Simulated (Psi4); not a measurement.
## Run report: CH6FNSi, excited-state calculation

The run: excited-state calculation of CH6FNSi, SMILES CN[SiH2]F. Method and program: TDA (PBE)/def2-TZVP, RKS (Psi4 1.11).

The geometry comes from this level: PBE0-D4/def2-TZVP.

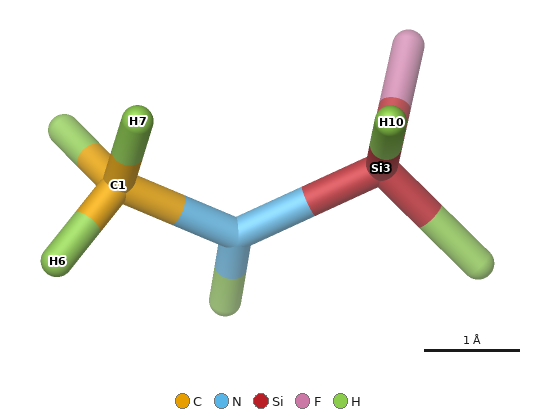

*The structure as given in the input (stick view, seen at an oblique angle; atoms are numbered from 1 in the order of the input).*

Bond lengths as drawn: C–H 1.09 to 1.10 Å, C–N 1.45 Å, F–Si 1.61 Å, H–N 1.01 Å, H–Si 1.48 Å and N–Si 1.69 Å.

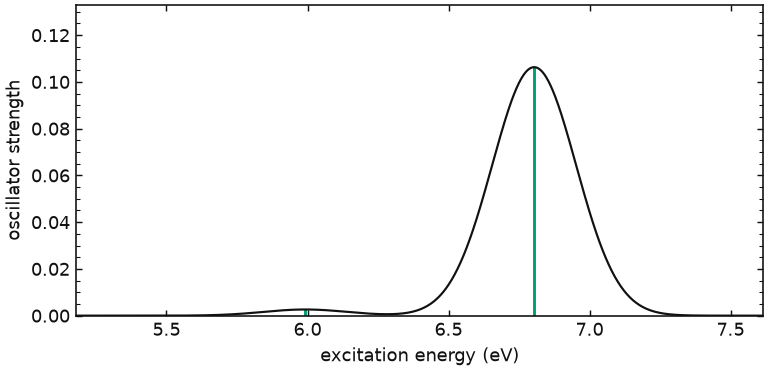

*Computed excitations as sticks (degenerate states added up, dark ones marked on the axis), with a Gaussian envelope of 0.35 eV full width at half maximum, scaled to the tallest.*

Of the 2 states the lowest lies at 5.99 eV (f = 0.003); the strongest line is at 6.80 eV, or 182 nm (f = 0.106).

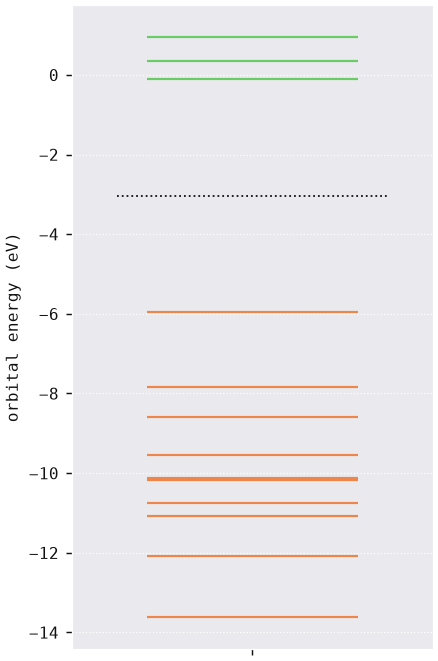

*Orbital energies near the frontier; the dotted line parts filled from empty levels, and levels within 0.02 eV of each other stand side by side.*

Highest filled −5.96 eV, lowest empty −0.11 eV, 5.85 eV apart.

The input that produced these results follows, with the program's output.

Input file (job.dat):
```python
memory 1600 mb

molecule geom {
  0 1
  C     -0.849800     0.857200    -0.709100
  N     -0.509200    -0.078400     0.343000
  Si     1.025800    -0.740400     0.610900
  F      1.444900    -1.904300    -0.413400
  H     -1.310500     0.373600    -1.577700
  H     -1.532000     1.630300    -0.344200
  H      0.055800     1.360600    -1.055300
  H     -1.307300    -0.518400     0.772500
  H      1.028500    -1.356200     1.956800
  H      2.036700     0.324700     0.419600
  symmetry c1
}

set {
  basis                def2-TZVP
  puream               true
  scf_type             df
  dft_radial_points    99
  dft_spherical_points 590
  save_jk              true
}

from psi4.driver.procrouting.response.scf_response import tdscf_excitations
energy_value, wavefunction = energy("pbe", return_wfn=True)
states = tdscf_excitations(wavefunction, states=2, tda=True)
```

Run as:
```bash
psi4 job.dat job.out -n 1
```

The program's output:
```
Psi4 1.11 release

   => Loading Basis Set <=

    Name: DEF2-TZVP
    Role: ORBITAL
    Keyword: BASIS

         ---------------------------------------------------------
                                   SCF
                              RKS Reference
                        1 Threads,   1525 MiB Core
         ---------------------------------------------------------

  ==> Geometry <==

    Molecular point group: c1
    Full point group: C1

    Geometry (in Angstrom), charge = 0, multiplicity = 1:

       Center              X                  Y                   Z               Mass
    ------------   -----------------  -----------------  -----------------  -----------------
         C           -1.327933996628     1.437715176286    -0.781280157544    12.000000000000
         N           -0.987333996628     0.502115176286     0.270819842456    14.003074004430
         SI           0.547666003372    -0.159884823714     0.538719842456    27.976926534650
         F            0.966766003372    -1.323784823714    -0.485580157544    18.998403162730
         H           -1.788633996628     0.954115176286    -1.649880157544     1.007825032230
         H           -2.010133996628     2.210815176286    -0.416380157544     1.007825032230
         H           -0.422333996628     1.941115176286    -1.127480157544     1.007825032230
         H           -1.785433996628     0.062115176286     0.700319842456     1.007825032230
         H            0.550366003372    -0.775684823714     1.884619842456     1.007825032230
         H            1.558566003372     0.905215176286     0.347419842456     1.007825032230

  Running in c1 symmetry.

  Rotational constants: A =      0.43666  B =      0.11315  C =      0.10110 [cm^-1]
  Rotational constants: A =  13090.63421  B =   3392.03581  C =   3030.96729 [MHz]
  Nuclear repulsion =  179.022373776197014

  Charge       = 0
  Multiplicity = 1
  Electrons    = 42
  Nalpha       = 21
  Nbeta        = 21

  ==> Algorithm <==

  SCF Algorithm Type is DF.
  DIIS enabled.
  MOM disabled.
  Fractional occupation disabled.
  Guess Type is SAD.
  Energy threshold   = 1.00e-06
  Density threshold  = 1.00e-06
  Integral threshold = 1.00e-12

  ==> Primary Basis <==

  Basis Set: DEF2-TZVP
    Blend: DEF2-TZVP
    Number of shells: 70
    Number of basis functions: 166
    Number of Cartesian functions: 186
    Spherical Harmonics?: true
    Max angular momentum: 3

  ==> DFT Potential <==

   => LibXC <=

    Version 7.1.2

   => Composite Functional: PBE <=

    PBE GGA Exchange-Correlation Functional

    Deriv               =              1
    GGA                 =           TRUE
    Meta                =          FALSE

    Exchange Hybrid     =          FALSE
    MP2 Hybrid          =          FALSE

   => Exchange Functionals <=

    1.0000     XC_GGA_X_PBE

   => Correlation Functionals <=

    1.0000     XC_GGA_C_PBE

   => LibXC Density Thresholds  <==

    XC_GGA_C_PBE:  1.00E-12
    XC_GGA_X_PBE:  1.00E-15

   => Molecular Quadrature <=

    Radial Scheme          =       TREUTLER
    Pruning Scheme         =           NONE
    Nuclear Scheme         =       TREUTLER

    Blocking Scheme        =         OCTREE
    BS radius alpha        =              1
    Pruning alpha          =              1
    Radial Points          =             99
    Spherical Points       =            590
    Total Points           =         554180
    Total Blocks           =           3928
    Max Points             =            256
    Max Functions          =            161
    Weights Tolerance      =       1.00E-15

   => Loading Basis Set <=

    Name: (DEF2-TZVP AUX)
    Role: JKFIT
    Keyword: DF_BASIS_SCF

  ==> Integral Setup <==

  DFHelper Memory: AOs need 0.100 GiB; user supplied 0.100 GiB.
  SCF_SUBTYPE=INCORE selected. In-core MEM_DF algorithm will be used.
  Using in-core AOs.

  ==> MemDFJK: Density-Fitted J/K Matrices <==

    J tasked:                   Yes
    K tasked:                    No
    wK tasked:                   No
    Memory [MiB]:               102
    Algorithm:                 Core
    Schwarz Cutoff:           1E-12
    Mask sparsity (%):       2.9612
    Fitting Condition:        1E-10

   => Auxiliary Basis Set <=

  Basis Set: (DEF2-TZVP AUX)
    Blend: DEF2-UNIVERSAL-JKFIT
    Number of shells: 149
    Number of basis functions: 465
    Number of Cartesian functions: 550
    Spherical Harmonics?: true
    Max angular momentum: 4

  Cached 50.0% of DFT collocation blocks in 0.970 [GiB].

  Minimum eigenvalue in the overlap matrix is 1.0293617212E-03.
  Reciprocal condition number of the overlap matrix is 1.3416150097E-04.
    Using symmetric orthogonalization.

  ==> Pre-Iterations <==

  SCF Guess: Superposition of Atomic Densities via on-the-fly atomic UHF (no occupation information).

   -------------------------
    Irrep   Nso     Nmo
   -------------------------
     A        166     166
   -------------------------
    Total     166     166
   -------------------------

  ==> Iterations <==

                           Total Energy        Delta E     RMS |[F,P]|

   @DF-RKS iter SAD:  -485.07106264227690   -4.85071e+02   0.00000e+00
   @DF-RKS iter   1:  -485.08139970074626   -1.03371e-02   6.64396e-03 ADIIS/DIIS
   @DF-RKS iter   2:  -483.26401291043067    1.81739e+00   1.21376e-02 ADIIS/DIIS
   @DF-RKS iter   3:  -485.55395595128698   -2.28994e+00   1.94016e-03 ADIIS/DIIS
   @DF-RKS iter   4:  -485.58660331023293   -3.26474e-02   1.30586e-03 ADIIS/DIIS
   @DF-RKS iter   5:  -485.60153892928662   -1.49356e-02   4.54129e-04 ADIIS/DIIS
   @DF-RKS iter   6:  -485.60327971293577   -1.74078e-03   1.29322e-04 ADIIS/DIIS
   @DF-RKS iter   7:  -485.60345437103422   -1.74658e-04   2.69711e-05 DIIS
   @DF-RKS iter   8:  -485.60346235487071   -7.98384e-06   6.97134e-06 DIIS
   @DF-RKS iter   9:  -485.60346306176478   -7.06894e-07   1.25177e-06 DIIS
   @DF-RKS iter  10:  -485.60346308062287   -1.88581e-08   2.38531e-07 DIIS
  Energy and wave function converged.

  ==> Post-Iterations <==

   Electrons on quadrature grid:
      Ntotal   =   41.9999995740 ; deviation = -4.260e-07

    Orbital Energies [Eh]
    ---------------------

    Doubly Occupied:

       1A    -65.421797     2A    -24.230812     3A    -13.979504
       4A     -9.912741     5A     -5.065444     6A     -3.476993
       7A     -3.475131     8A     -3.474417     9A     -1.067915
      10A     -0.812438    11A     -0.614642    12A     -0.500664
      13A     -0.443596    14A     -0.406969    15A     -0.394672
      16A     -0.373762    17A     -0.371823    18A     -0.350472
      19A     -0.315307    20A     -0.288450    21A     -0.219054

    Virtual:

      22A     -0.004056    23A      0.012773    24A      0.035006
      25A      0.047614    26A      0.066633    27A      0.072530
      28A      0.097039    29A      0.100562    30A      0.113091
      31A      0.152798    32A      0.169008    33A      0.187732
      34A      0.200050    35A      0.207552    36A      0.229939
      37A      0.248610    38A      0.288606    39A      0.299200
      40A      0.325949    41A      0.355076    42A      0.377239
      43A      0.383060    44A      0.402451    45A      0.417873
      46A      0.435496    47A      0.444604    48A      0.467460
      49A      0.482123    50A      0.517277    51A      0.541361
      52A      0.569245    53A      0.611459    54A      0.640378
      55A      0.655253    56A      0.670137    57A      0.697608
      58A      0.802273    59A      0.819815    60A      0.863187
      61A      0.908793    62A      0.910955    63A      0.923320
      64A      0.955833    65A      0.961111    66A      0.967307
      67A      0.982772    68A      1.014052    69A      1.046077
      70A      1.101607    71A      1.130268    72A      1.184021
      73A      1.237869    74A      1.262879    75A      1.299165
      76A      1.328839    77A      1.363659    78A      1.405865
      79A      1.424682    80A      1.453587    81A      1.464242
      82A      1.479610    83A      1.517232    84A      1.526747
      85A      1.603854    86A      1.612635    87A      1.657407
      88A      1.758774    89A      1.774856    90A      1.802035
      91A      1.842636    92A      1.904010    93A      1.916490
      94A      1.951245    95A      2.011934    96A      2.053529
      97A      2.066061    98A      2.101435    99A      2.148864
     100A      2.168984   101A      2.201254   102A      2.243595
     103A      2.257947   104A      2.292033   105A      2.322472
     106A      2.415259   107A      2.442057   108A      2.457164
     109A      2.484853   110A      2.517141   111A      2.527253
     112A      2.559744   113A      2.609883   114A      2.656684
     115A      2.688320   116A      2.776414   117A      2.798606
     118A      2.920472   119A      3.027149   120A      3.050644
     121A      3.157152   122A      3.174978   123A      3.205697
     124A      3.243068   125A      3.261301   126A      3.343154
     127A      3.388466   128A      3.445009   129A      3.498129
     130A      3.587751   131A      3.728659   132A      3.939438
     133A      3.992148   134A      4.034530   135A      4.146543
     136A      4.224504   137A      4.305014   138A      4.333154
     139A      4.605752   140A      4.771629   141A      4.792683
     142A      4.851491   143A      4.966534   144A      5.054587
     145A      5.163646   146A      5.217576   147A      5.539567
     148A      6.078394   149A      6.109054   150A      6.413664
     151A      6.745010   152A      6.747911   153A      6.762396
     154A      6.769775   155A      6.798798   156A      6.819825
     157A      7.083188   158A      8.175051   159A      8.181336
     160A      8.422750   161A      8.450202   162A      8.617728
     163A     11.313294   164A     22.081331   165A     31.725772
     166A     56.448971

    Final Occupation by Irrep:
              A
    DOCC [    21 ]
    NA   [    21 ]
    NB   [    21 ]

  @DF-RKS Final Energy:  -485.60346308062287

   => Energetics <=

    Nuclear Repulsion Energy =            179.0223737761970142
    One-Electron Energy =               -1026.3546030829720621
    Two-Electron Energy =                 407.4179023369437118
    DFT Exchange-Correlation Energy =     -45.6891361107915515
    Empirical Dispersion Energy =           0.0000000000000000
    VV10 Nonlocal Energy =                  0.0000000000000000
    Total Energy =                       -485.6034630806228733

Computation Completed

Properties will be evaluated at   0.000000,   0.000000,   0.000000 [a0]

Properties computed using the SCF density matrix

 Multipole Moments:

 ------------------------------------------------------------------------------------
     Multipole            Electronic (a.u.)      Nuclear  (a.u.)        Total (a.u.)
 ------------------------------------------------------------------------------------

 L = 1.  Multiply by 2.5417464519 to convert [e a0] to [Debye]
 Dipole X            :          3.8608964           -4.5510801           -0.6901837
 Dipole Y            :         -5.7467366            6.2102776            0.4635410
 Dipole Z            :         -0.1118363            0.2239956            0.1121594
 Magnitude           :                                                    0.8389300

 ------------------------------------------------------------------------------------

	total time  =         29 seconds =       0.48 minutes

******************************************************************************************
**********                               WARNING                                **********
**********       The names of excited state variables changed between 1.5       **********
**********     and 1.6. For a quick solution, remove the symmetry specifier     **********
**********   from the variable name. For full details, see 'Notes on Psivars'   **********
**********                        in the documentation.                         **********
******************************************************************************************

         ---------------------------------------------------------
                         TDSCF excitation energies
         ---------------------------------------------------------

  ==> Options <==

     Residual threshold  : 1.0000e-04
     Initial guess       : denominators
     Reference           : RHF
     Solver type         : TDA (Davidson)

  ==> Requested Excitations <==

      2 singlet states with A symmetry

  ==> Seeking the lowest 2 singlet states with A symmetry

                         Generalized Davidson Solver

  ==> Options <==

    Max number of iterations        = 60
    Eigenvector tolerance           = 1.0000e-04
    Max number of expansion vectors = 400

  => Iterations <=
                           Max[D[value]]     Max[|R|]   # vectors
  DavidsonSolver iter   1:   2.57677e-01  5.07646e-02      8
  DavidsonSolver iter   2:   6.19479e-03  3.40039e-02     10
  DavidsonSolver iter   3:   1.41060e-03  6.95529e-03     12
  DavidsonSolver iter   4:   4.13959e-05  1.45770e-03     14
  DavidsonSolver iter   5:   1.47141e-06  2.42083e-04     16
  DavidsonSolver iter   6:   4.50977e-08  5.66785e-05     17      Converged

******************************************************************************************
**********                               WARNING                                **********
**********  Length-gauge rotatory strengths are **NOT** gauge-origin invariant  **********
******************************************************************************************

                                    Excitation Energy         Total Energy        Oscillator Strength             Rotatory Strength
     #   Sym: GS->ES (Trans)        au              eV              au          au (length)    au (velocity)    au (length)    au (velocity)
    ---- -------------------- --------------- --------------- --------------- --------------- --------------- --------------- ---------------
     1        A->A (1 A)       0.22021         5.99215        -485.38326       0.0026          0.0043          0.0080         -0.0018
     2        A->A (1 A)       0.25003         6.80362        -485.35343       0.1063          0.0436         -0.0119         -0.0194

Contributing excitations
Only contributions with abs(coeff) > 1.00e-01 will be printed:

Excited State    1 (1 A):   0.22021 au   206.91 nm f = 0.0026
  Sums of squares: Xssq =  1.000000e+00
     21a  ->  22a     0.977207 (95.493%)
     21a  ->  23a    -0.181647 ( 3.300%)

Excited State    2 (1 A):   0.25003 au   182.23 nm f = 0.1063
  Sums of squares: Xssq =  1.000000e+00
     21a  ->  22a     0.149508 ( 2.235%)
     21a  ->  23a     0.934384 (87.307%)
     21a  ->  24a     0.260317 ( 6.777%)

******************************************************************************************
**********                               WARNING                                **********
**********       The names of excited state variables changed between 1.5       **********
**********     and 1.6. For a quick solution, remove the symmetry specifier     **********
**********   from the variable name. For full details, see 'Notes on Psivars'   **********
**********                        in the documentation.                         **********
******************************************************************************************

    Psi4 run time: 0:01:16.18
```

Key numbers:

| quantity | value |
| --- | --- |
| outcome | converged |
| total energy | −485.603463 hartree |
| basis functions | 166 |
| HOMO | −5.96 eV |
| LUMO | −0.11 eV |
| dipole moment | 2.13 D |
| lowest excitation | 5.99 eV |
| hardware | 1 thread of AMD EPYC (Zen 3), 24 GiB of memory available, shared host |
| wall time | 78 s |
| peak memory | 1.3 GiB |
